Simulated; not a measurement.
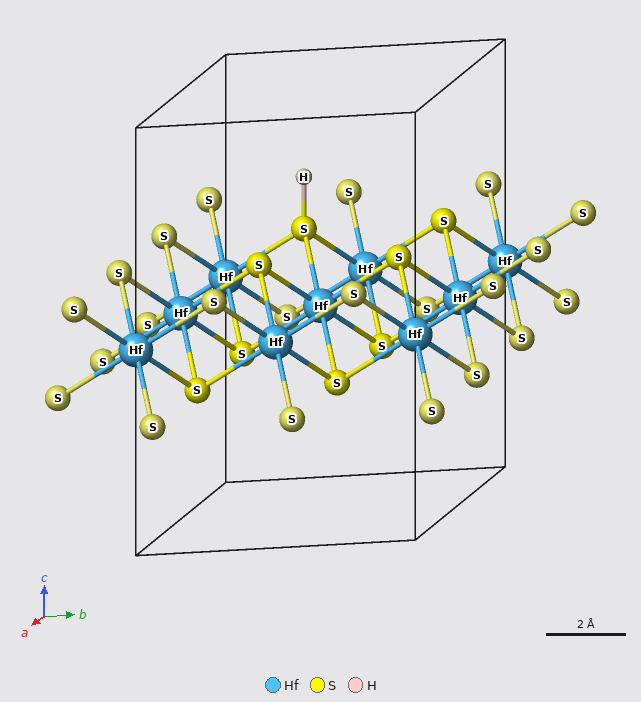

Fig. 1: The input geometry (ball-and-stick view of the cell of the calculation, with the vacuum cut short, seen slightly off an axis; neighbours outside the cell are drawn fainter). An atom can appear more than once, as a periodic image.

Hf4HS8: single-point calculation (part 1 of 2)

The run: single-point calculation of Hf4HS8 (slab, 13 atoms in the cell). Method and program: DFT, PBE, dispersion d3bj, plane waves, PAW, PAW set soft_1, spin-polarised.

Figures and captions count atoms from 1; the log counts them from 0 in places.

## Output
```
Engine: dft, x86_64-unknown-linux-gnu
Pseudopotentials: kind: paw
Pseudopotential: Hf, paw, valence charge 26, recommended cutoff 420 eV (normal), [file]
Pseudopotential: S, paw, valence charge 6, recommended cutoff 420 eV (normal), [file]
Pseudopotential: H, paw, valence charge 1, recommended cutoff 420 eV (normal), [file]
Functional definition: PBE
  parameter kappa = 0.804
  parameter beta = 0.06672455060314922
  exchange = pbe_x(kappa = kappa, mu = beta*pi^2/3)
  correlation = pbe_c(beta = beta)
Crystal: 13 atoms, lattice volume = 835.050 Å³
Basis set: ecut = 420 eV, 16249 PW (Γ), exchange–correlation on 100×100×250 points (8 copies of the dense FFT grid, shifted against one another)
Bands: 93, of which v1, the nominal top of the filled ones, is band 77 counted from 1 (76 counted from 0)
Symmetry: 6 space group operations
k-points: 7 of 36 (time reversal used)
Non-local potential: Hf, projectors of the file, l = 0: 3, l = 1: 2, l = 2: 2, l = 3: 3
Non-local potential: S, projectors of the file, l = 0: 2, l = 1: 2, l = 2: 1
Non-local potential: H, projectors of the file, l = 0: 2, l = 1: 1
PAW form: soft (Blöchl's): semilocal exchange-correlation on the pseudo side does not see the compensation charge
PAW one-centre angular grid: Hf, 590 points (default); XC on 64 Gauss nodes
PAW one-centre angular grid: S, 110 points (default); XC on 64 Gauss nodes
PAW one-centre angular grid: H, 110 points (default); XC on 64 Gauss nodes
Initial density: superposition of atomic densities (neutral atoms: chi_scale 0, normalization atom)
Starting moments: Σ|m| = 1 μB on 1 of 13 sites
Initial wavefunctions: pseudopotential atomic-orbital guess
Functional: x = pbe(κ = 0.804, μ = 0.2195149727645171), c = pbe(β = 0.06672455060314922)
SCF iter   1: F=—  HF=-70144.545831 eV  |F-HF|=—  |Δ(HF+E_count)|=         —  Δρ=1.61e-2 (↑1.61e-2 ↓1.56e-2)  dr2=1.19e1  dr2_m=2.44e-1  M=-0.278 μB ∫|m|=0.438 μB  β_m=0.30  ethr=3.10e-3  p=0.000 e·Å  D=1.49e-6 V/Å  ΔV_dip=-0.00 eV  dr2_dipole=1.59e-1  V_vac-E_F(+/−)=5.59/5.59 eV  ⟨swp⟩=8.3  Hψ=6068  notcnv=0  defer=16
efield: sawtooth ramp at fractional position 0.8134 (placed from the atoms, in the widest stretch of the axis that holds none; the zero of the levels goes with the place), width 0.0400; the density the first Hamiltonian is built on has a dipole p = 0.000 e·Å; the dipole correction subtracts the counter field D = 1.49e-6 V/Å, which shifts the + side's vacuum level by -0.00 eV against the − side's; the planar-averaged density in the ramp window peaks in size at 2.8e-6 e/Å³
preconditioner: auto → LDOS  [metal: Δε(μ)=0.006 eV  Ē_g=11.614 eV  σ=0.050 eV  W_gap=0.07  n_scr=138 (ndim 8)  ℏωp=14.1 eV  f_vac=0.648  D(μ)=4.73/eV (n_scr^D=10)]
spin=Collinear: LDOS preconditioning applied to the charge; magnetization (m = ρ↑ − ρ↓) channel mixes plain (no charge-response kernel on spin).
SCF iter   2: F=—  HF=-70142.306547 eV  |F-HF|=—  |Δ(HF+E_count)|=    2.24e0  Δρ=1.06e-2 (↑1.06e-2 ↓9.79e-3)  dr2=4.04e0  dr2_m=1.54e-1  M=-0.232 μB ∫|m|=0.359 μB  β_m=0.30  ethr=3.10e-3  p=0.060 e·Å  D=1.29e-2 V/Å  ΔV_dip=-0.24 eV  dr2_dipole=8.10e-2  V_vac-E_F(+/−)=5.03/5.27 eV  ⟨swp⟩=2.9  Hψ=2072  notcnv=0  defer=121  κ⁻¹=1.0e0(r=1)
SCF iter   3: F=—  HF=-70141.534144 eV  |F-HF|=—  |Δ(HF+E_count)|=   7.72e-1  Δρ=5.96e-3 (↑5.96e-3 ↓5.15e-3)  dr2=5.24e-1  dr2_m=9.18e-2  M=-0.222 μB ∫|m|=0.327 μB  β_m=0.30  ethr=2.64e-3  p=0.159 e·Å  D=3.45e-2 V/Å  ΔV_dip=-0.64 eV  dr2_dipole=1.33e-2  V_vac-E_F(+/−)=4.40/5.03 eV  ⟨swp⟩=3.2  Hψ=2273  notcnv=0  defer=123  κ⁻¹=1.2e-2(r=2)
SCF iter   4: F=—  HF=-70141.595109 eV  |F-HF|=—  |Δ(HF+E_count)|=   6.10e-2  Δρ=3.06e-3 (↑3.06e-3 ↓2.56e-3)  dr2=2.19e-2  dr2_m=5.37e-2  M=-0.211 μB ∫|m|=0.288 μB  β_m=0.30  ethr=3.42e-4  p=0.234 e·Å  D=5.08e-2 V/Å  ΔV_dip=-0.93 eV  dr2_dipole=1.01e-5  V_vac-E_F(+/−)=4.24/5.18 eV  ⟨swp⟩=3.1  Hψ=2243  notcnv=0  defer=132  κ⁻¹=5.8e-4(r=3)
SCF iter   5: F=—  HF=-70141.640533 eV  |F-HF|=—  |Δ(HF+E_count)|=   4.54e-2  Δρ=2.39e-3 (↑2.39e-3 ↓1.94e-3)  dr2=1.02e-2  dr2_m=3.24e-2  M=-0.191 μB ∫|m|=0.255 μB  β_m=0.30  ethr=1.43e-5  p=0.238 e·Å  D=5.16e-2 V/Å  ΔV_dip=-0.95 eV  dr2_dipole=2.94e-5  V_vac-E_F(+/−)=4.22/5.17 eV  ⟨swp⟩=2.7  Hψ=2429  notcnv=0  defer=132  κ⁻¹=4.6e-4(r=4)
SCF iter   6: F=—  HF=-70141.669731 eV  |F-HF|=—  |Δ(HF+E_count)|=   2.92e-2  Δρ=1.80e-3 (↑1.80e-3 ↓1.47e-3)  dr2=3.14e-3  dr2_m=1.97e-2  M=-0.174 μB ∫|m|=0.228 μB  β_m=0.30  ethr=6.67e-6  p=0.238 e·Å  D=5.15e-2 V/Å  ΔV_dip=-0.95 eV  dr2_dipole=3.41e-5  V_vac-E_F(+/−)=4.23/5.18 eV  ⟨swp⟩=3.0  Hψ=2118  notcnv=0  defer=132  κ⁻¹=1.3e-4(r=5)
SCF iter   7: F=—  HF=-70141.685532 eV  |F-HF|=—  |Δ(HF+E_count)|=   1.58e-2  Δρ=1.39e-3 (↑1.39e-3 ↓1.14e-3)  dr2=1.32e-3  dr2_m=1.21e-2  M=-0.160 μB ∫|m|=0.205 μB  β_m=0.71  ethr=2.05e-6  p=0.238 e·Å  D=5.16e-2 V/Å  ΔV_dip=-0.95 eV  dr2_dipole=5.17e-5  V_vac-E_F(+/−)=4.23/5.18 eV  ⟨swp⟩=3.0  Hψ=2208  notcnv=0  defer=132
Mixer restart at iter 7: flushing history
spin-set hold released at iteration 7 (site moments contracting): the magnetisation degrees of freedom join the quasi-Newton model from the next iteration; the mixer history was flushed
SCF iter   8: F=—  HF=-70141.702906 eV  |F-HF|=—  |Δ(HF+E_count)|=   1.74e-2  Δρ=7.57e-4 (↑7.57e-4 ↓5.13e-4)  dr2=1.09e-3  dr2_m=2.97e-3  M=-0.129 μB ∫|m|=0.158 μB  β_m=0.45  ethr=8.64e-7  p=0.238 e·Å  D=5.15e-2 V/Å  ΔV_dip=-0.95 eV  dr2_dipole=4.44e-5  V_vac-E_F(+/−)=4.23/5.18 eV  ⟨swp⟩=3.9  Hψ=3017  notcnv=0  defer=132
density mixer auto → msr1: a metal under ldos (density of states about μ 0.37 of a free-electron gas's, 138 screened modes)
SCF iter   9: F=—  HF=-70141.709014 eV  |F-HF|=—  |Δ(HF+E_count)|=   6.11e-3  Δρ=1.99e-4 (↑1.99e-4 ↓1.79e-4)  dr2=4.78e-4  dr2_m=1.87e-4  M=-0.085 μB ∫|m|=0.099 μB  β_m=0.72  ethr=7.12e-7  p=0.236 e·Å  D=5.12e-2 V/Å  ΔV_dip=-0.94 eV  dr2_dipole=2.26e-5  V_vac-E_F(+/−)=4.24/5.19 eV  ⟨swp⟩=4.0  Hψ=3138  notcnv=0  defer=132
SCF iter  10: F=—  HF=-70141.709932 eV  |F-HF|=—  |Δ(HF+E_count)|=   9.17e-4  Δρ=7.21e-5 (↑7.21e-5 ↓6.90e-5)  dr2=8.57e-5  dr2_m=1.96e-5  M=-0.048 μB ∫|m|=0.055 μB  β_m=0.66  ethr=3.12e-7  p=0.235 e·Å  D=5.09e-2 V/Å  ΔV_dip=-0.94 eV  dr2_dipole=4.75e-6  V_vac-E_F(+/−)=4.25/5.19 eV  ⟨swp⟩=3.0  Hψ=2485  notcnv=0  defer=132
SCF iter  11: F=—  HF=-70141.709675 eV  |F-HF|=—  |Δ(HF+E_count)|=   2.57e-4  Δρ=4.52e-5 (↑4.30e-5 ↓4.52e-5)  dr2=2.83e-5  dr2_m=1.07e-5  M=-0.034 μB ∫|m|=0.039 μB  β_m=0.82  ethr=5.60e-8  p=0.235 e·Å  D=5.09e-2 V/Å  ΔV_dip=-0.94 eV  dr2_dipole=2.14e-6  V_vac-E_F(+/−)=4.25/5.19 eV  ⟨swp⟩=2.6  Hψ=2271  notcnv=0  defer=132
SCF iter  12: F=—  HF=-70141.709738 eV  |F-HF|=—  |Δ(HF+E_count)|=   6.33e-5  Δρ=2.29e-5 (↑2.29e-5 ↓2.15e-5)  dr2=4.95e-6  dr2_m=3.08e-6  M=-0.017 μB ∫|m|=0.019 μB  β_m=0.86  ethr=1.85e-8  p=0.234 e·Å  D=5.07e-2 V/Å  ΔV_dip=-0.93 eV  dr2_dipole=3.06e-7  V_vac-E_F(+/−)=4.25/5.19 eV  ⟨swp⟩=3.0  Hψ=2437  notcnv=0  defer=132
SCF iter  13: F=—  HF=-70141.709755 eV  |F-HF|=—  |Δ(HF+E_count)|=   1.64e-5  Δρ=9.40e-6 (↑9.40e-6 ↓8.78e-6)  dr2=1.20e-6  dr2_m=4.72e-7  M=-0.007 μB ∫|m|=0.008 μB  β_m=0.85  ethr=3.24e-9  p=0.234 e·Å  D=5.07e-2 V/Å  ΔV_dip=-0.93 eV  dr2_dipole=2.40e-9  V_vac-E_F(+/−)=4.26/5.19 eV  ⟨swp⟩=3.0  Hψ=2645  notcnv=0  defer=132
SCF iter  14: F=—  HF=-70141.709756 eV  |F-HF|=—  |Δ(HF+E_count)|=   1.52e-6  Δρ=5.17e-6 (↑5.17e-6 ↓5.17e-6)  dr2=3.21e-7  dr2_m=1.47e-7  M=-0.004 μB ∫|m|=0.005 μB  β_m=0.92  ethr=7.87e-10  p=0.234 e·Å  D=5.07e-2 V/Å  ΔV_dip=-0.93 eV  dr2_dipole=4.91e-9  V_vac-E_F(+/−)=4.26/5.19 eV  ⟨swp⟩=3.0  Hψ=2427  notcnv=0  defer=132
SCF iter  15: F=—  HF=-70141.709757 eV  |F-HF|=—  |Δ(HF+E_count)|=   8.56e-7  Δρ=3.39e-6 (↑3.05e-6 ↓3.39e-6)  dr2=1.87e-7  dr2_m=4.84e-8  M=-0.002 μB ∫|m|=0.003 μB  β_m=0.88  ethr=6.54e-11  p=0.234 e·Å  D=5.07e-2 V/Å  ΔV_dip=-0.93 eV  dr2_dipole=2.98e-9  V_vac-E_F(+/−)=4.26/5.19 eV  ⟨swp⟩=19.1  Hψ=8107  notcnv=0
SCF iter  16: F=—  HF=-70141.709757 eV  |F-HF|=—  |Δ(HF+E_count)|=   3.33e-7  Δρ=1.53e-6 (↑1.34e-6 ↓1.53e-6)  dr2=4.55e-8  dr2_m=1.01e-8  M=-0.001 μB ∫|m|=0.001 μB  β_m=0.82  ethr=6.54e-11  p=0.234 e·Å  D=5.07e-2 V/Å  ΔV_dip=-0.93 eV  dr2_dipole=3.07e-9  V_vac-E_F(+/−)=4.26/5.19 eV  ⟨swp⟩=4.9  Hψ=5770  notcnv=0
SCF iter  17: F=—  HF=-70141.709757 eV  |F-HF|=—  |Δ(HF+E_count)|=   9.66e-8  Δρ=6.44e-7 (↑5.21e-7 ↓6.44e-7)  dr2=6.62e-9  dr2_m=1.55e-9  M=-0.000 μB ∫|m|=0.000 μB  β_m=0.75  ethr=2.98e-11  p=0.234 e·Å  D=5.07e-2 V/Å  ΔV_dip=-0.93 eV  dr2_dipole=6.86e-10  V_vac-E_F(+/−)=4.26/5.19 eV  ⟨swp⟩=6.9  Hψ=5038  notcnv=0
SCF iter  18: F=—  HF=-70141.709757 eV  |F-HF|=—  |Δ(HF+E_count)|=   2.25e-8  Δρ=2.62e-7 (↑2.02e-7 ↓2.62e-7)  dr2=1.82e-9  dr2_m=2.01e-10  M=-0.000 μB ∫|m|=0.000 μB  β_m=0.70  ethr=4.33e-12  p=0.234 e·Å  D=5.07e-2 V/Å  ΔV_dip=-0.93 eV  dr2_dipole=1.19e-10  V_vac-E_F(+/−)=4.26/5.19 eV  ⟨swp⟩=5.4  Hψ=4387  notcnv=0
SCF iter  19: F=-70141.709757 eV  HF=-70141.709757 eV  |F-HF|=3.78e-10  |Δ(HF+E_count)|=   2.49e-9  Δρ=1.04e-7 (↑8.24e-8 ↓1.04e-7)  dr2=3.60e-10  dr2_m=3.67e-11  M=-0.000 μB ∫|m|=0.000 μB  ethr=1.19e-12  p=0.234 e·Å  D=5.07e-2 V/Å  ΔV_dip=-0.93 eV  dr2_dipole=3.31e-11  V_vac-E_F(+/−)=4.26/5.19 eV  ⟨swp⟩=4.1  Hψ=3499  notcnv=0
SCF 1 converged in 19 iterations: F = -70141.709757 eV  dr2 = 3.60e-10
  greatest PAW one-centre occupation: 0.999 electrons in one spin orbital (limit 2), on the Hf atom at site 2 (counted from 0), in its partial waves of l = 0
```

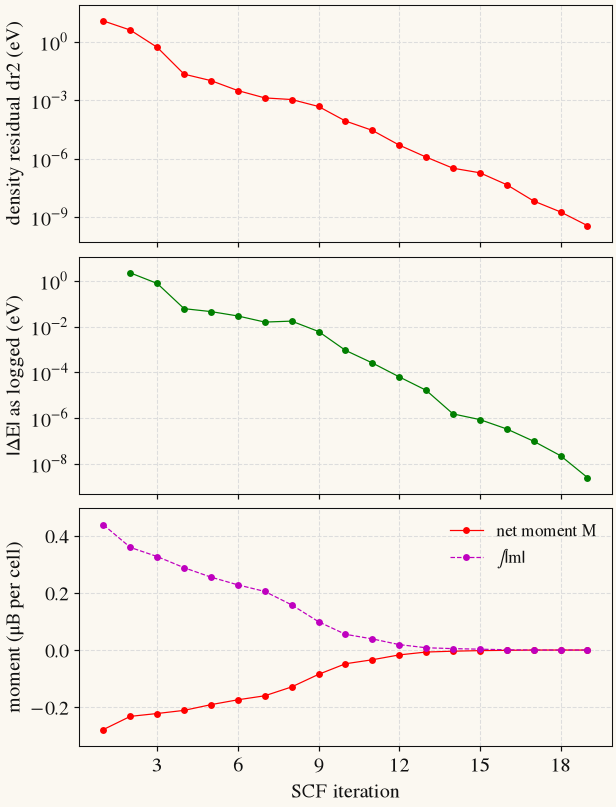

Fig. 2: Convergence of the self-consistent field: density residual dr2, size of the energy change and magnetic moment against the SCF iteration. The residual falls at every step. The net moment goes from −0.3 to 0.0 μB per cell, and ∫|m| falls to zero.

```
WARN: the starting moments were not kept: the SCF closed with an absolute magnetisation of 4.3e-5 μB, where they sum to 1 μB in size (1 site). That is at most 0.1 of that sum. Measured as dr2_m measures the in/out step, that magnetisation stands 7.9e-11 eV from none, at or under the dr2_threshold of 1.0e-7 eV: it is no larger than a step whose dr2_m would equal this threshold. The system may hold no moment; this SCF shows only that its start led to no more than that. To try another start: raise the starting moments (crystal.atoms[].spin, magnetization.per_species, magnetization.initial_magnetization, or on a non-collinear deck that types none of these the spinor_matrix: blocks that start its atoms; where the total moment is fixed, keep their sum and leave initial_magnetization as it is; typed ones take the place of any that the run laid by itself, positive ones on a crystal's lanthanoids without a Hubbard term where scf.initial_density.shell_occupations: [] is typed) or, if the notice of its spin-set hold's release reads "site moments contracting" or "site moments show no strong build", lengthen the hold (scf.mixing.spin_hold: { on: { confirm: 4 } }). Each may lead to a state that holds a moment. A second SCF, from the converged charge density, with the starting moments and any scf.initial_density.shell_occupations laid on it anew, would have followed, and was not run: the deck does not ask for one (magnetization.retry_lost_moments is false, the default). To let it run, set magnetization.retry_lost_moments: true and run the deck again, where that key's refused combinations let it; where memory then withholds it, that run's warning says so.
SCF converged after 19 iterations
Magnetization: -0.0000 μB (76.5000 up, 76.5000 down)
Absolute magnetization: 0.0000 μB (∫|ρ↑−ρ↓|, with the PAW one-centre terms)
Spin contamination: 0.0000 ħ² per cell (⟨S²⟩ above its minimum at these occupations)
Per-site moments (μB) at R_I (Å): [(-3.8575733145738535e-6, 1.0502950060157015), (-3.857573314642356e-6, 1.0502950060157015), (-9.986317411232112e-7, 1.0502950060157015), (-3.8575733144754156e-6, 1.0502950060157017), (-1.6700601884933303e-7, 0.5637207512855765), (-3.7986723505811377e-7, 1.0502950060157015), (-3.798672351021643e-7, 1.050295006015702), (-3.7986723506448303e-7, 1.0502950060157015), (-5.166846452101984e-7, 1.050295006449854), (-5.166846451197217e-7, 1.050295006449854), (-5.166846452037977e-7, 1.0502950064498537), (-2.0369943674974397e-6, 1.050295006449854), (-1.3233963033115249e-6, 0.5637207512855765)]
Free energy (F): -70141.709757 eV
```

Time and hardware: the run behind this (13 atoms in its input) took 20 s of wall time on 4 threads of AMD EPYC 9R45 (Zen 5), with a peak memory of 2.1 GiB. The command was `dft run input.yaml --threads 4 --pin off --max-ram 12288MiB --backend cpu --events-out ev --progress --plain --runs-dir out`. The host was shared with other jobs. The program was a development build.
